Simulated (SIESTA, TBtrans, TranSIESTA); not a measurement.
# 7 atomic layers of Ge(001), Ge-terminated, between Pt(100) leads (relaxed at zero bias, lead layers held): electron transport, part 2 of 4

Which level of theory is enough for the transmission of 7 atomic layers of Ge(001), Ge-terminated, between Pt(100) leads (relaxed at zero bias, lead layers held)? The current runs along the third cell vector; the first and last atoms are layers of the leads.

SIESTA 5.4.2, TranSIESTA 5.4.2 and TBtrans 5.4.2; PBE, numerical atomic orbitals (DZP), PseudoDojo norm-conserving files converted to PSML; other levels are named step by step (the session's first sound run).

So far. Step 2 (Relaxation with the leads held): The path lists 5 of the run's 6 geometries; the energy of the last one is missing from the table. From the first geometry to the last the energy changes by -0.374 eV. Step 3 (Bulk run of the lead): SIESTA lists orbital radii in bohr. The longest on the lead's atoms, 6.39 bohr, is 3.38 Å, so two such orbitals overlap up to 6.77 Å; the nearest atoms of layers two apart are 10.12 Å apart.

## (4) The junction at zero bias

This step: PBE, numerical atomic orbitals (DZP), PseudoDojo norm-conserving files converted to PSML; open system by non-equilibrium Green functions (TranSIESTA 5.4.2).

System of this step: 7 atomic layers of Ge(001), Ge-terminated, between Pt(100) leads as built, then relaxed. The cell holds 33 atoms: 26 Pt and 7 Ge. Cell: a = 3.970 Å, b = 3.970 Å, c = 36.138 Å, α = 90.0°, β = 90.0°, γ = 90.0°. Regions: left electrode layer, 8 atoms (8 Pt); scattering region, 17 atoms (10 Pt and 7 Ge); right electrode layer, 8 atoms (8 Pt). The structure's axis is c.

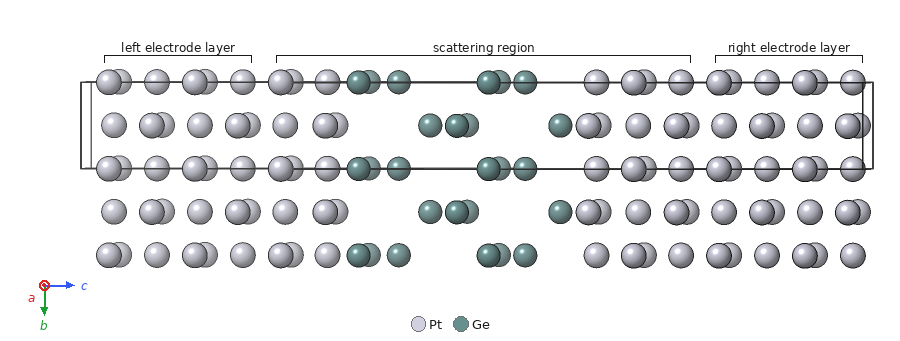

The cell of this step (platinum light grey, germanium teal). 1×2×1 cells are drawn. Some periodic images of atoms are drawn too.

Now the junction itself. A periodic cycle gives a start, then the density is found from Green functions with open boundaries, summed on a complex contour that starts below the deepest valence shell.

DEV.fdf

```
SystemLabel DEV
NumberOfAtoms 33
NumberOfSpecies 2
%block ChemicalSpeciesLabel
  1 78 Pt
  2 32 Ge
%endblock ChemicalSpeciesLabel
LatticeConstant 1.0 Ang
%block LatticeVectors
  3.970000 0.000000 0.000000
  0.000000 3.970000 0.000000
  0.000000 0.000000 36.137542
%endblock LatticeVectors
AtomicCoordinatesFormat Ang
%block AtomicCoordinatesAndAtomicSpecies
  0.000000 0.000000 0.992500 1
  1.985000 1.985000 0.992500 1
  1.985000 0.000000 2.977500 1
  0.000000 1.985000 2.977500 1
  0.000000 0.000000 4.962500 1
  1.985000 1.985000 4.962500 1
  1.985000 0.000000 6.947500 1
  0.000000 1.985000 6.947500 1
  0.000000 -0.000000 8.931883 1
  1.985000 1.985000 8.908523 1
  1.985000 0.000000 10.859927 1
  -0.000000 1.985000 10.994903 1
  -0.000000 0.000000 12.531996 2
  1.985000 0.000000 14.154321 2
  1.985000 1.985000 15.609404 2
  0.000000 1.985000 17.076388 2
  -0.000000 0.000000 18.543754 2
  1.985000 0.000000 19.999894 2
  1.985000 1.985000 21.621156 2
  1.985000 0.000000 23.294301 1
  -0.000000 1.985000 23.158538 1
  -0.000000 -0.000000 25.250495 1
  1.985000 1.985000 25.224320 1
  1.985000 -0.000000 27.202229 1
  -0.000000 1.985000 27.228468 1
  0.000000 0.000000 29.190042 1
  1.985000 1.985000 29.190042 1
  1.985000 0.000000 31.175042 1
  0.000000 1.985000 31.175042 1
  0.000000 0.000000 33.160042 1
  1.985000 1.985000 33.160042 1
  1.985000 0.000000 35.145042 1
  0.000000 1.985000 35.145042 1
%endblock AtomicCoordinatesAndAtomicSpecies
XC.Functional GGA
XC.Authors PBE
PAO.BasisSize DZP
PAO.EnergyShift 0.01 Ry
PAO.SplitNorm 0.15
Mesh.Cutoff 300 Ry
ElectronicTemperature 300 K
Spin non-polarized
MaxSCFIterations 200
SCF.MustConverge true
SCF.DM.Tolerance 0.002
SCF.H.Tolerance 0.03 eV
TS.SCF.DM.Tolerance 0.0001
TS.SCF.H.Tolerance 2.205e-04 Ry
SCF.Mixer.Method Pulay
SCF.Mixer.Weight 0.05
SCF.Mixer.History 10
WriteMullikenPop 1
%block kgrid.MonkhorstPack
  8 0 0 0.0
  0 8 0 0.0
  0 0 2 0.0
%endblock kgrid.MonkhorstPack
%block TS.Elecs
  Left
  Right
%endblock TS.Elecs
%block TS.Elec.Left
  HS ELEC.TSHS
  DM-init bulk
  chemical-potential Left
  semi-inf-direction -A3
  electrode-position 1
  bulk true
  Eta 0.0001 eV
  Out-of-core true
  tbt.Out-of-core false
%endblock TS.Elec.Left
%block TS.Elec.Right
  HS ELEC.TSHS
  DM-init bulk
  chemical-potential Right
  semi-inf-direction +A3
  electrode-position end -1
  bulk true
  Eta 0.0001 eV
  Out-of-core true
  tbt.Out-of-core false
%endblock TS.Elec.Right
%block TS.ChemPots
  Left
  Right
%endblock TS.ChemPots
%block TS.ChemPot.Left
  mu V/2
  contour.eq
    begin
      C-Left
      T-Left
    end
%endblock TS.ChemPot.Left
%block TS.Contour.C-Left
  part circle
  from -120.0 eV + V/2 to -10 kT + V/2
  points 40
  method g-legendre
%endblock TS.Contour.C-Left
%block TS.Contour.T-Left
  part tail
  from prev to inf
  points 10
  method g-fermi
%endblock TS.Contour.T-Left
%block TS.ChemPot.Right
  mu -V/2
  contour.eq
    begin
      C-Right
      T-Right
    end
%endblock TS.ChemPot.Right
%block TS.Contour.C-Right
  part circle
  from -120.0 eV - V/2 to -10 kT - V/2
  points 40
  method g-legendre
%endblock TS.Contour.C-Right
%block TS.Contour.T-Right
  part tail
  from prev to inf
  points 10
  method g-fermi
%endblock TS.Contour.T-Right
TS.Elecs.Neglect.Principal true
TS.Contours.Eq.Pole 2.5 eV
%block TS.Contours.nEq
  neq
%endblock TS.Contours.nEq
%block TS.Contour.nEq.neq
  part line
  from -|V|/2 - 5 kT to |V|/2 + 5 kT
  delta 0.02 eV
  method mid-rule
%endblock TS.Contour.nEq.neq
Diag.ParallelOverK true
SaveElectrostaticPotential true
DM.UseSaveDM true
SolutionMethod transiesta
TS.Voltage 0 eV
TS.SCF.dQ.Converge false
TS.Contours.nEq.Eta 0.005 eV
```

On the command line:

```
> OMP_NUM_THREADS=1 mpirun -n 4 siesta DEV.fdf > dzp.scf0.out
```

Log:

```text
[set-up: chosen lines alone; mixer, timer, moment and ruler lines and repeats of a warning are left out throughout]
                           *  WELCOME TO SIESTA  *
reinit: Reading from file DEV.fdf
reinit: System Label: DEV
Semicore shell(s) with  8 electrons included in the valence for Pt
Semicore shell(s) with 10 electrons included in the valence for Ge
# WARNING: This information might be incomplete!
siesta: System type = bulk
initatomlists: Number of atoms, orbitals, and projectors:     33   620   958
redata: Spin configuration                          = none
redata: Mesh Cutoff                                 =   300.0000 Ry
redata: Max. number of SCF Iter                     =      200
Total number of electrons:   566.000000
siesta: k-grid: Number of k-points = 77
Electrode: Left has very few k-points in the semi-infinite direction, at least 20 is recommended.
ts: Voltage                                         =    0.0000 Volts
ts: Electronic temperature                          =  300.000000 K
ts: Solution method                                 =    BTD
ts:           >> Electrodes <<
ts: >> Left
ts:   Semi-infinite direction for electrode         = negative wrt. E3
ts:   Chemical shift                                =    0.000000 eV
ts:   Electronic temperature                        =  300.000000 K
ts:   Bulk H, S in electrode region                 =    T
ts: >> Right
ts:   Semi-infinite direction for electrode         = positive wrt. E3
ts:   Chemical shift                                =    0.000000 eV
ts:   Electronic temperature                        =  300.000000 K
ts:   Bulk H, S in electrode region                 =    T
ts:            >> Residual contour <<
ts:    Number of poles                              =   16
ts:          >> Equilibrium contour <<
 Left principal cell is perfect!
 Right principal cell is perfect!
Attempting to read DM, EDM from TSDE file... Failed...
Attempting to read DM from file... Failed...
transiesta: Initialization run using siesta
InitMesh: MESH = 48 x 48 x 384 = 884736
InitMesh: Mesh cutoff (required, used) =   300.000   312.067 Ry
[...]
iscf     Eharris(eV)        E_KS(eV)     FreeEng(eV)     dDmax    Ef(eV) dHmax(eV)
   scf:    1  -100968.293308  -106573.308529  -106573.399359  1.001674  0.153511647.733322
   scf:    2   146997.375372   -32499.077428   -32499.102826 25.877479 13.767793**********
   scf:    3  -127271.449412  -106699.561683  -106699.633815 25.963177  0.057888626.623604
   scf:    4  -109483.519828  -109285.327660  -109285.417213  0.403339  0.187308 77.994793
   scf:    5  -109077.220069  -109241.520836  -109241.613918  0.136826 -0.025470102.757272
   scf:    6  -109342.568609  -109325.018041  -109325.107564  0.079635 -0.103330 39.786050
   scf:    7  -109337.987775  -109338.385419  -109338.476907  0.215806 -0.911412 48.368847
   scf:    8  -109330.002307  -109337.780145  -109337.873413  0.060397 -1.134928 49.848641
   scf:    9  -109369.559621  -109362.103677  -109362.204577  0.136025 -1.741558 22.590689
   scf:   10  -109228.662876  -109326.755217  -109326.865279  0.147620 -2.465943 69.930690
   scf:   11  -109372.549641  -109367.072306  -109367.179399  0.097615 -2.674585 12.487373
   scf:   12  -109368.971519  -109369.825023  -109369.931596  0.032732 -2.678428  8.020946
   scf:   13  -109370.394936  -109370.251004  -109370.357880  0.008434 -2.704734  6.378782
   scf:   14  -109370.336783  -109370.484428  -109370.591682  0.007899 -2.713434  2.127411
   scf:   15  -109370.518313  -109370.511353  -109370.618813  0.002610 -2.724626  1.119486
   scf:   16  -109370.516377  -109370.514068  -109370.621684  0.002195 -2.728966  1.042968
   scf:   17  -109370.529149  -109370.524105  -109370.632408  0.010566 -2.736943  0.262656
   scf:   18  -109370.524858  -109370.524894  -109370.633385  0.003028 -2.743363  0.138127
   scf:   19  -109370.525161  -109370.525165  -109370.633781  0.001657 -2.747268  0.076408
   scf:   20  -109370.525304  -109370.525307  -109370.633977  0.000825 -2.746337  0.122953
   scf:   21  -109370.525620  -109370.525599  -109370.634501  0.003157 -2.745241  0.066717
   scf:   22  -109370.525303  -109370.525543  -109370.634525  0.000851 -2.747155  0.088714
   scf:   23  -109370.525549  -109370.525574  -109370.634588  0.000276 -2.747182  0.023885
SCF Convergence by DM+H criterion
max |DM_out - DM_in|         :     0.0002759797
max |H_out - H_in|      (eV) :     0.0238851461
SCF cycle converged after 23 iterations
[...]
*  WELCOME TO TRANSIESTA  *
[...]
transiesta: Initializing bulk DM in electrodes.
[...]
transiesta: Charge distribution, target =    566.00000
Total charge                  [Q]  :    566.01098
Device                        [D]  :    276.58168
Left                          [E1] :   142.61487
Left                 / device [C1] :     1.40486
Right                         [E2] :   142.61487
Right                / device [C2] :     1.40956
Other                         [O]  :      1.38513
Excess charge                [dQ]  :  1.09788E-02
ts-q:         D        E1        C1        E2        C2         dQ
[... further lines left out ...]
ts-q:   276.604   142.615     1.329   142.615     1.306 -0.147E+00
ts-scf:    9  -128994.370232  -128995.925458  -128995.925458  0.041226 -2.747182  1.691458
ts-q:   276.651   142.615     1.375   142.615     1.373  0.132E-01
ts-scf:   10  -129002.390291  -128999.194986  -128999.194986  0.012807 -2.747182  0.090155
ts-q:   276.628   142.615     1.367   142.615     1.369 -0.208E-01
ts-scf:   11  -128999.625108  -128999.414761  -128999.414761  0.007359 -2.747182  0.271172
ts-q:   276.634   142.615     1.370   142.615     1.368 -0.137E-01
ts-scf:   12  -128999.395190  -128999.404652  -128999.404652  0.001720 -2.747182  0.178062
ts-q:   276.631   142.615     1.370   142.615     1.366 -0.177E-01
ts-scf:   13  -128999.911345  -128999.658392  -128999.658392  0.002341 -2.747182  0.272025
ts-q:   276.641   142.615     1.377   142.615     1.375  0.701E-02
ts-scf:   14  -129000.429382  -129000.043460  -129000.043460  0.003471 -2.747182  0.019525
ts-q:   276.640   142.615     1.376   142.615     1.375  0.655E-02
ts-scf:   15  -129000.035609  -129000.039565  -129000.039565  0.000212 -2.747182  0.019010
ts-q:   276.641   142.615     1.376   142.615     1.375  0.699E-02
ts-scf:   16  -128999.911035  -128999.975273  -128999.975273  0.000503 -2.747182  0.015669
ts-q:   276.641   142.615     1.376   142.615     1.375  0.662E-02
ts-scf:   17  -128999.946233  -128999.960778  -128999.960778  0.000202 -2.747182  0.010592
ts-q:   276.641   142.615     1.376   142.615     1.375  0.666E-02
ts-scf:   18  -128999.939375  -128999.950074  -128999.950074  0.000222 -2.747182  0.009219
ts-q:   276.641   142.615     1.376   142.615     1.375  0.626E-02
ts-scf:   19  -128999.941642  -128999.945885  -128999.945885  0.000205 -2.747182  0.004214
ts-q:   276.641   142.615     1.376   142.615     1.375  0.626E-02
ts-scf:   20  -128999.933335  -128999.939609  -128999.939609  0.000041 -2.747182  0.002017
SCF Convergence by DM+H criterion
max |DM_out - DM_in|         :     0.0000413425
max |H_out - H_in|      (eV) :     0.0020170555
     Q(TS) - Q(dev)          :     0.0062605809
SCF cycle converged after 20 iterations
[...]
siesta: E_KS(eV) =          -109369.6698
[...]
Max    1.685018    constrained
[...]
Max    1.685018    constrained
[...]
transiesta: Charge distribution, target =    566.00000
Total charge                  [Q]  :    566.00626
Device                        [D]  :    276.64081
Left                          [E1] :   142.61487
Left                 / device [C1] :     1.37598
Right                         [E2] :   142.61487
Right                / device [C2] :     1.37459
Other                         [O]  :      1.38513
Excess charge                [dQ]  :  6.26058E-03
[...]
siesta: Final energy (eV):
siesta:  Band Struct. =  -17630.317944
siesta:       Kinetic =   39127.705716
siesta:       Hartree =   91271.805427
siesta:         Edftu =       0.000000
siesta:       Eso     =       0.000000
siesta:    Ext. field =       0.000000
siesta:         Exch. =  -19723.775694
siesta:         Corr. =   -1239.220230
siesta:     Bulk bias =       0.000000
siesta:   Exch.-corr. =  -20962.995924
siesta:  Ion-electron = -224479.912997
siesta:       Ion-ion =    5673.728019
siesta:       Ekinion =       0.000000
siesta: D3 dispersion =       0.000000
siesta:         Total = -109369.669759
ts:         E-dN  =       0.000000
ts:     Band Stru =   -8097.779047
ts:       Kinetic =   22944.435313
ts:      Ion-elec = -227926.912444
ts:         Total = -128999.939609
siesta:         Fermi =      -2.747182
[...]
WARNING: BASIS_ENTHALPY and BASIS_HARRIS_ENTHALPY files are deprecated. They will be removed in future releases.
[...]
Job completed
Job completed
```

Wall time 17 min (4 MPI ranks of Arm Neoverse V1, shared host); peak memory 1.4 GiB.

This step gave:

* orbitals: 620
* excess charge of the open region: 0.00626 e

The open region is not held to a fixed charge; it ends 0.0063 electron over neutrality, which is small.

## (5) T(E) at 0 V

This step: PBE, numerical atomic orbitals (DZP), PseudoDojo norm-conserving files converted to PSML; open system by non-equilibrium Green functions (TBtrans 5.4.2).

With the Hamiltonian fixed, the transmission follows on an energy grid along the real axis; no further self-consistency is needed.

TBT.fdf

```
TS.Voltage 0 eV
%block TBT.k
  14 0 0 0.0
  0 14 0 0.0
  0 0 1 0.0
%endblock TBT.k
%block TBT.Contour.line
  from -0.62 eV to 0.62 eV
  delta 0.04 eV
  method mid-rule
%endblock TBT.Contour.line
TBT.T.Bulk true
TBT.DOS.Gf true
TBT.T.Eig 0
TBT.Elecs.Eta 0.0001 eV
%include DEV.fdf
```

On the command line:

```
> OMP_NUM_THREADS=1 mpirun -n 4 tbtrans TBT.fdf > dzp.tbt0.out
```

Log:

```text
[set-up: chosen lines alone; mixer, timer, moment and ruler lines and repeats of a warning are left out throughout]
                           *  WELCOME TO TBtrans  *
reinit: Reading from file TBT.fdf
reinit: System Label: DEV
tbt: Number of transport k-points = 100
tbt: Electronic temperature (reference)             =  300.0000 K
tbt: No applied bias
tbt:           >> Electrodes <<
tbt: >> Left
tbt:   Chemical shift                               =    0.000000 eV
tbt:   Electronic temperature                       =  300.000000 K
tbt:   Electrode self-energy imaginary Eta          =  0.1000E-03 eV
tbt: >> Right
tbt:   Chemical shift                               =    0.000000 eV
tbt:   Electronic temperature                       =  300.000000 K
tbt:   Electrode self-energy imaginary Eta          =  0.1000E-03 eV
ts:              >> TBtrans contour <<
 Left principal cell is perfect!
 Right principal cell is perfect!
Region (17): [A]-device
  [ 9 -- 25 ]
  [ 1 -- 8 ]
  [ 9 -- 14 ]
  [ 26 -- 33 ]
  [ 19 -- 25 ]
Region (4): [TRI] device region
tbt: [memory] sum of electrode and sparse: 13.895 MB
tbt: Estimated file size of DEV.TBT.nc: 7.377 MB
[...]
Currents (ensure entire Fermi function window):
Left -> Right, V [V] / I [A]:  0.00000     V /  0.00000     A
Left -> Right, V [V] / P [W]:  0.00000     V /  0.00000     W
```

Run time: 5.7 min. Hardware: 4 MPI ranks; peak memory 0.23 GiB.

This step gave:

| Property | Result |
| --- | --- |
| transmission at the energy nearest the Fermi level, one spin | 0.3569 |
| channels at the energy nearest the Fermi level, one spin | 4.118 |
| conductance of the junction | 0.3562 G₀ |
| conductance per area | 1.75e14 S/m² |

One spin. Table of transmission by energy, zero at the Fermi level:

```
energy (eV)  transmission
     -0.600         0.420
     -0.520         0.500
     -0.400         0.485
     -0.320         0.523
     -0.240         0.475
     -0.120         0.421
     -0.040         0.356
      0.000         0.357
      0.040         0.346
      0.120         0.337
      0.240         0.302
      0.320         0.280
      0.400         0.255
      0.520         0.266
      0.600         0.267
```

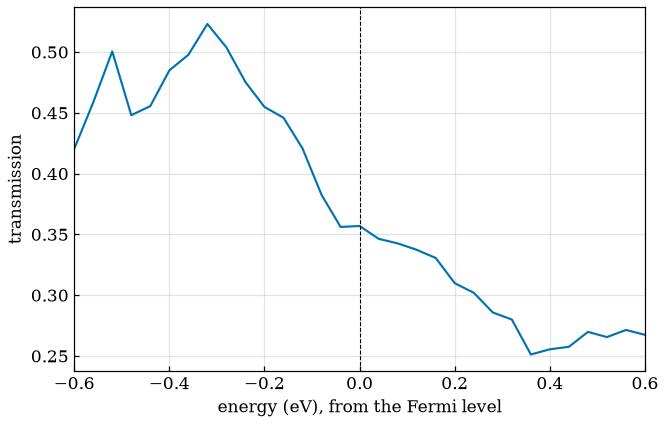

Transmission, plotted against energy.

At the mean Fermi level; k in fractions of b1, b2. Transmission by k, the first 40 of 100 rows:

```
      k1       k2    weight        t
 -0.4286        0    0.0102   0.6211
 -0.3571        0    0.0102   0.5613
 -0.2857        0    0.0102   0.5296
 -0.2143        0    0.0102     0.78
 -0.1429        0    0.0102   0.9166
-0.07143        0    0.0102    1.339
       0        0  0.005102   0.8973
     0.5        0  0.005102    0.618
 -0.4286  0.07143    0.0102   0.8484
 -0.3571  0.07143    0.0102   0.6215
 -0.2857  0.07143    0.0102   0.7611
 -0.2143  0.07143    0.0102   0.8268
 -0.1429  0.07143    0.0102    0.151
-0.07143  0.07143    0.0102   0.8751
       0  0.07143    0.0102    1.346
 0.07143  0.07143    0.0102   0.8751
  0.1429  0.07143    0.0102    0.151
  0.2143  0.07143    0.0102   0.8268
  0.2857  0.07143    0.0102   0.7611
  0.3571  0.07143    0.0102   0.6215
  0.4286  0.07143    0.0102   0.8484
     0.5  0.07143    0.0102   0.9262
 -0.4286   0.1429    0.0102   0.3005
 -0.3571   0.1429    0.0102  0.06166
 -0.2857   0.1429    0.0102   0.2159
 -0.2143   0.1429    0.0102   0.5969
 -0.1429   0.1429    0.0102   0.5647
-0.07143   0.1429    0.0102   0.1462
       0   0.1429    0.0102   0.9297
 0.07143   0.1429    0.0102   0.1462
  0.1429   0.1429    0.0102   0.5647
  0.2143   0.1429    0.0102   0.5969
  0.2857   0.1429    0.0102   0.2159
  0.3571   0.1429    0.0102  0.06166
  0.4286   0.1429    0.0102   0.3005
     0.5   0.1429    0.0102   0.3843
 -0.4286   0.2143    0.0102  4.37e-4
 -0.3571   0.2143    0.0102  0.05251
 -0.2857   0.2143    0.0102  0.07384
 -0.2143   0.2143    0.0102   0.1889
```

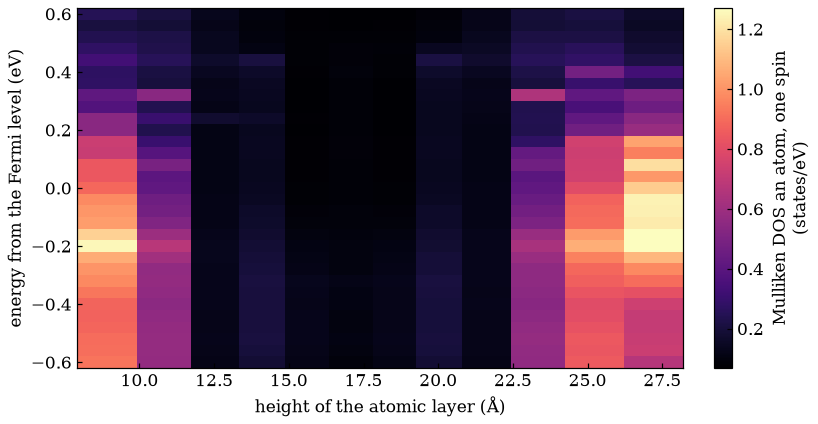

Mulliken DOS an atom, one spin over height of the atomic layer and energy from the Fermi level.

One spin. The open channels of the lead by energy, zero at the Fermi level:

```
energy (eV)  open channels of the lead
     -0.600                       4.26
     -0.520                       4.26
     -0.400                       4.26
     -0.320                       4.53
     -0.240                       4.79
     -0.120                       4.89
     -0.040                       4.44
      0.000                       4.12
      0.040                       3.74
      0.120                       3.07
      0.240                       2.45
      0.320                       2.37
      0.400                       1.86
      0.520                       1.58
      0.600                       1.62
```

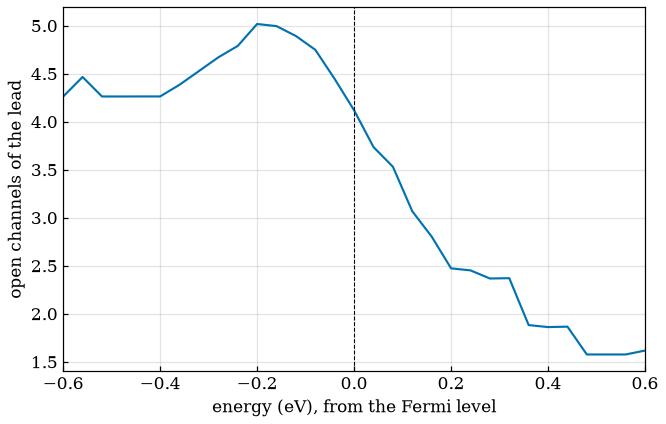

Open channels of the lead against energy.

One spin; device region. The density of states, device by energy, zero at the Fermi level; read off at these points:

```
energy (eV)  density of states, device (states/eV)
     -0.600                                   8.06
     -0.480                                   8.09
     -0.320                                   8.76
     -0.200                                   11.0
     -0.080                                   8.97
      0.000                                   8.08
      0.080                                   8.17
      0.200                                   4.85
      0.320                                   5.81
      0.480                                   3.16
      0.600                                   2.69
```

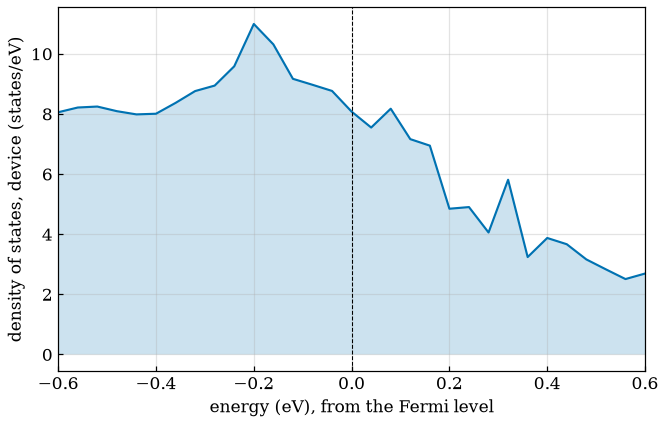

Density of states, device against energy.

The conductance is 0.356 G0. By hand: With G0 = 2e²/h = 77.48 µS, G = 0.356 × 77.48 µS = 27.6 µS, a resistance of 36.2 kΩ a cell. Per area that is a resistance of 0.00571 Ω µm², or 5.22 fΩ m² once the contact resistance of the lead's 4.101 channels (thermal mean) is taken off.

(Part 2 of 4 ends here.)

[Logs are printed without paths, hosts, clocks, repeated set-up lines and the standing remarks that a program may print on its own settings, such as how far it seeks lower states.]

[Hosts, paths, dates, database ids (printed as entryN), source tags and the programs' standing remarks are cut or masked in the printed files.]

[The hand estimate by Mott's formula is printed only where it lies within 25 % of the full integral.]
